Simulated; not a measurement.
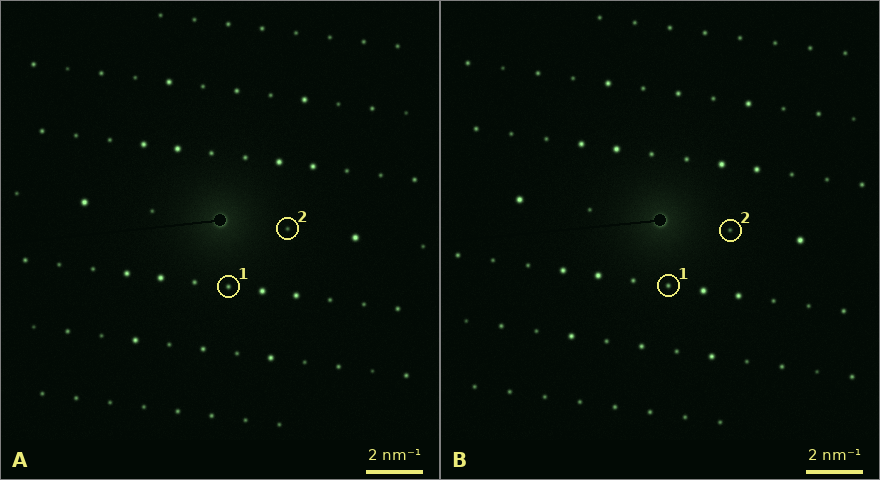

Kinematic electron diffraction patterns (200 kV, B = 0.5 Å², same scale) along [101] of the run's own cell, for the start and the end of one relaxation of BiP2 with DFT PBE, scalar-relativistic, plane waves, PAW. k mesh 12×12×12. The start is a generated model structure, and the relaxation ends in the nearest stationary point of its symmetry, not necessarily the ground state. Spot 1 is -1 0 1 and spot 2 is -2 -2 2 in both.

Start structure:

```
CELL_PARAMETERS angstrom
-2.13945 2.13945 8.15519
2.13945 -2.13945 8.15519
2.13945 2.13945 -8.15519
ATOMIC_POSITIONS crystal
Bi 0.00000 0.00000 0.00000
Bi 0.75000 0.25000 0.50000
P 0.37500 0.51705 0.64205
P 0.48295 0.12500 0.85795
P 0.87500 0.73295 0.35795
P 0.26705 0.62500 0.14205
```

### Which pattern belongs to the start structure, and which to the relaxed one?

A is the start: its cell gives d(1) = 4.139 Å, d(2) = 4.078 Å and an angle of 75.3°. B is the relaxed structure, with d(1) = 4.202 Å (+1.5 %), d(2) = 3.929 Å (-3.6 %) and 74.5°.

### What did the relaxation do to the structure and the energy?

The volume changed by +0.1 % to 24.90 Å³ an atom; with the mean shift removed, the atoms moved by up to 0.05 Å relative to the cell; the space group stayed I-42d (No. 122); the free energy fell by 4.2 meV an atom. Relaxed cell: a = 8.441 Å, b = 8.441 Å, c = 8.441 Å, α = 150.06°, β = 150.06°, γ = 42.85°.

Time and hardware: the PBE cell relaxation behind this (6 atoms in its input) needed 8.6 min on one thread of Arm Neoverse V1, with a peak memory of 0.8 GiB. Launch command: `dft run input.yaml --threads 1 --pin off --max-ram 2560MiB --backend cpu --events-out ev --progress --plain --runs-dir out`. The host was shared with other jobs. The program was a development build.
